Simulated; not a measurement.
# A small benchmark: atomisation enthalpy at 298 K

6 molecules; the atomisation enthalpy at 298 K in kJ/mol, computed less measured. Shapes, held fixed at every level: PBE0-D4/def2-TZVP. Flexible molecules stand in one conformer, not always the lowest. Thermal terms are harmonic and unscaled (PBE0-D4/def2-TZVP); the spin-orbit lowering of the free atoms is taken from their spectra. Programs: an electronic-structure code. Measured values: Active Thermochemical Tables, CRC Handbook of Chemistry and Physics.

Levels: A = B3LYP-D4/def2-TZVPP; B = BHLYP-D4/def2-TZVPP; C = PBE0-D4/def2-TZVPP; D = CCSD(T)/def2-TZVPP.

```json
{"molecule": "BiCl3 (SMILES [Cl][Bi]([Cl])[Cl])", "from tabulated heats": "837", "A": "+87", "B": "+23", "C": "+93", "D": "+13"}
{"molecule": "CBr2Cl2 (dibromodichloromethane)", "from tabulated heats": "1180", "A": "-49", "B": "-134", "C": "+21", "D": "-73"}
{"molecule": "CBrF3 (bromofluoroform)", "from tabulated heats": "1719", "A": "-27", "B": "-153", "C": "+16", "D": "-63"}
{"molecule": "C2H8N2 (1,2-dimethylhydrazine)", "from tabulated heats": "4030", "A": "+20", "B": "-122", "C": "+13", "D": "-133"}
{"molecule": "C3H7NO (SMILES CCC(N)=O)", "from tabulated heats": "4657", "A": "+10", "B": "-160", "C": "+30", "D": "-138"}
{"molecule": "C6H8N2 (adiponitrile)", "from tabulated heats": "6841", "A": "+1", "B": "-256", "C": "+56", "D": "-206"}
```

**Question.** Sum up the errors.

**Answer.** 
```
              level                   kind  mean error  mean absolute error  worst case
B3LYP-D4/def2-TZVPP          global hybrid        +7.0                 32.3       BiCl3
BHLYP-D4/def2-TZVPP          global hybrid      -133.7                141.3      C6H8N2
 PBE0-D4/def2-TZVPP          global hybrid       +38.2                 38.2       BiCl3
 CCSD(T)/def2-TZVPP  coupled cluster or CI      -100.0                104.3      C6H8N2
```

On this set B3LYP-D4/def2-TZVPP has the smallest mean absolute error and BHLYP-D4/def2-TZVPP the largest. B3LYP-D4/def2-TZVPP is too high in 4 of 6; BHLYP-D4/def2-TZVPP is too low in 5 of 6; PBE0-D4/def2-TZVPP is too high in 6 of 6; CCSD(T)/def2-TZVPP is too low in 5 of 6. The heats of BiCl3 come from older tables and can be uncertain by 10 kJ/mol or more. The molecules' own spin-orbit binding is left out, so errors for heavy halides read too negative. For BHLYP-D4/def2-TZVPP and CCSD(T)/def2-TZVPP the error grows with the size of the molecule. Correlated wave functions converge slowly with the basis. For atoms past krypton def2 sets carry core potentials with scalar relativity. Relativity is left out for Br. Outer-core shells of Bi, Br are correlated, in sets that cover them unevenly. The set is small.

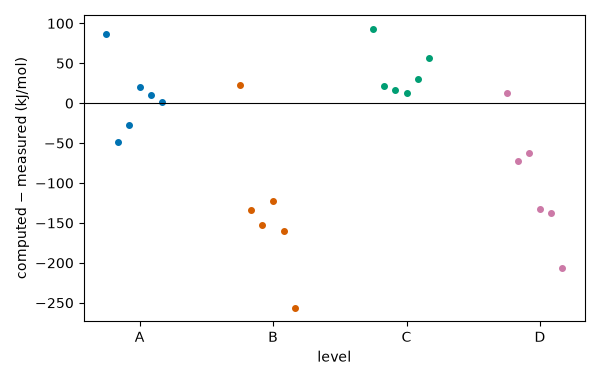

Errors of each level, one point a molecule.

Time and hardware: 30 timed runs behind this (inputs of 4 to 16 atoms) took 1 s to 2.7 min of wall time each (median 6 s), on 2 to 4 threads of various AMD EPYC, Arm Neoverse and Intel Xeon processors (where recorded), plus one NVIDIA H100 GPU for 5 of the runs. Of these: PBE0-D4/def2-TZVPP single point (6 runs), 1 to 6.5 s each on 2 to 4 threads, plus one NVIDIA H100 GPU for one of the runs; PBE0-D4/def2-TZVP vibrational analysis (6 runs), 26 s to 2.7 min each on 2 to 4 threads, plus one NVIDIA H100 GPU for one of the runs. Launch command of the longest: `dft run in.yaml --threads 2 --pin off --events-out ev --progress --plain --max-ram 32768MiB --backend cuda --devices 0, --max-vram 18GiB`. This isn't a like-for-like benchmark. Some hosts and some GPUs were shared, and the program was a development build.
